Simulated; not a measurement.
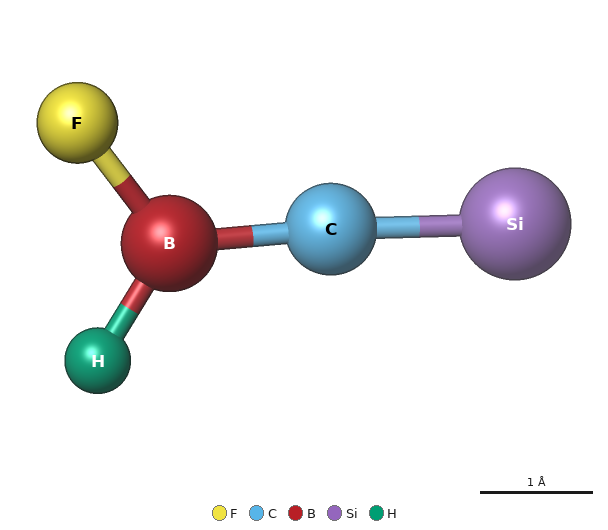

Distant atoms are faded towards the background colour. State: charge −1, singlet. The geometry was computed by an optimisation with PBE-D4/def2-SVPD. No frequency run is at hand to confirm it as a minimum. Masses are those of the most abundant isotopes; constants are for the rigid equilibrium geometry.

### Classify the rotor and give the rotational constants (cm⁻¹).

An asymmetric top (Cs): A = 1.67, B = 0.0788, C = 0.0753 cm⁻¹. Ray's parameter κ is −1.00, close to the prolate limit.

The run behind this (5 atoms in its input) needed 36 s of wall time on 2 threads of Intel Xeon Platinum 8259CL. The host was shared, and the program was a development build.
